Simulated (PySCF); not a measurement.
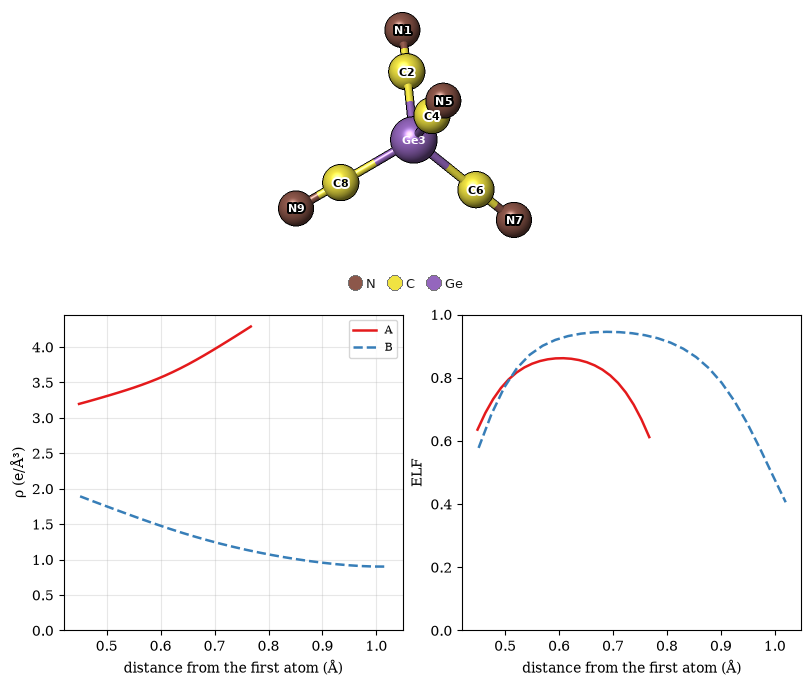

Figure. C4GeN4 (SMILES N#[C][Ge]([C]#N)([C]#N)[C]#N). Electron density and electron localisation function along straight lines between neighbouring atoms. The curves leave out the atomic cores. The structure is drawn too.

Geometry: PBE0-D3(BJ)/def2-SVP.

Theory: PBE0/def2-SVPD, SCF density, gas phase in PySCF.

The calculation's input:

```
{"job": {"kind": "uv", "xc": "PBE0", "basis": "def2-SVPD", "dynamic": true, "nstates": 6, "ntriplets": 0}, "charge": 0, "multiplicity": 1}
N      0.942897    -2.162610    -1.949287
C      0.585530    -1.344396    -1.212008
Ge     0.005291    -0.000604    -0.004289
C      1.455521     0.525717     1.102293
N      2.338676     0.842809     1.780966
C     -1.394365    -0.682465     1.082560
N     -2.245901    -1.098940     1.747657
C     -0.625703     1.495752    -0.987884
N     -1.009761     2.404446    -1.594287
```

Launched as:

```sh
OMP_NUM_THREADS=1 python probes_run.py task.json out
```

Question: Which curve belongs to which contact (C–Ge and C–N)? The first atom named is at distance zero.

Answer: Curve A: C–N (1.16 Å): ρ at the midpoint is about 3.5 e/Å³; the ELF peaks at about 0.85 between the atoms (a multiple bond). Curve B: C–Ge (1.90 Å): ρ is about 0.92 e/Å³ halfway; the ELF peaks at about 0.95 in the valence shell of C, 0.7 Å from its nucleus, and is about 0.65 at the midpoint.

The TDDFT PBE0/def2-SVPD run behind this (9 atoms in its input) needed 46 s of wall time on one thread of Arm Neoverse V1, with a peak memory of 0.82 GiB. The host was shared, so the time is rough.
